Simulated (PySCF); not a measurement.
# C₅H₁₀N₂Si (SMILES CCc1cn([SiH3])cn1): what the fields show

```xyz
18

C    -2.6910    0.5272   -1.0503
C    -2.1075   -0.4648   -0.0429
C    -0.6181   -0.4691   -0.0979
C     0.2794    0.2289    0.6520
N     1.5391   -0.0987    0.2029
Si    3.0584    0.4872    0.8395
C     1.3201   -0.9860   -0.8105
N     0.0653   -1.2260   -1.0151
H    -3.7782    0.5028   -1.0221
H    -2.3601    0.2726   -2.0539
H    -2.3592    1.5384   -0.8231
H    -2.4301   -0.2003    0.9664
H    -2.4655   -1.4686   -0.2766
H     0.1417    0.9179    1.4599
H     4.0765   -0.1734    0.0305
H     3.0713    1.9416    0.6848
H     3.1237    0.1022    2.2491
H     2.1254   -1.4255   -1.3644
```

Geometry: GFN2-xTB.

Theory: PBE0/pcSseg-1, SCF density, gas phase, non-relativistic (PySCF).

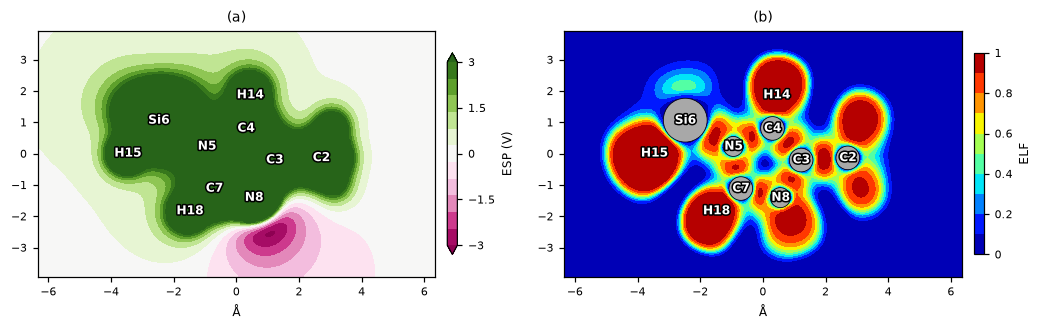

Figure 1. (a) electrostatic potential; (b) ELF on the plane of atoms C3, C4 and H14. Grey discs cover the atomic cores in the ELF map.

Interpret the plot.

Answer.
- The plane passes through C, N, Si and H nuclei.
- C–N (1.29 Å): the ELF peaks at about 0.90 between the atoms; localised, covalent bonding.
- C–C (1.36 Å): the ELF peaks at about 0.95 between the atoms: localised, covalent bonding.
- Si–N (1.75 Å): the ELF peaks at about 0.95 between the atoms; a polar covalent bond.
- C–H (1.07 Å): the ELF climbs to about 1 towards the hydrogen, as it does in any bond to H (a covalent bond by its length).
- C–N (1.36 Å): the ELF peaks at about 0.90 between the atoms, as expected for localised, covalent bonding.
- The ELF also peaks beside N8, away from the bonds: lone-pair regions.
- In this plane, outside the dense part of the molecule, the potential is most negative (−3.1 V) near N8.

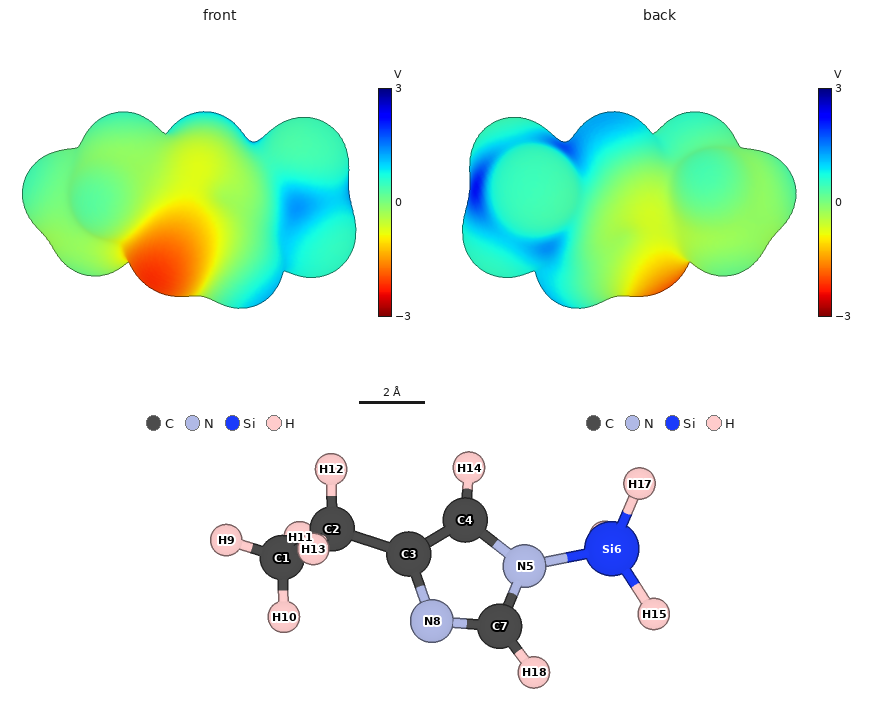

Figure 2. The molecular electrostatic potential painted on the density surface at 0.002 e/bohr³, seen from the front and from behind; red is negative and blue positive. The bare structure is drawn below in the same view.

Describe the electrostatic potential map.

Answer. The most negative region (about −2.1 V) lies over N8, the most positive (about +2.0 V) over Si6. N8 is a likely acceptor of a hydrogen bond.

What dipole moment does the calculation give?

Answer. Its dipole moment is 3.26 D.

The PBE0/pcSseg-1 NMR shielding run behind this (18 atoms in its input) took 32 s (wall time) on one thread of Arm Neoverse V2, with a peak memory of 1 GiB. The host was shared, so the time is rough.
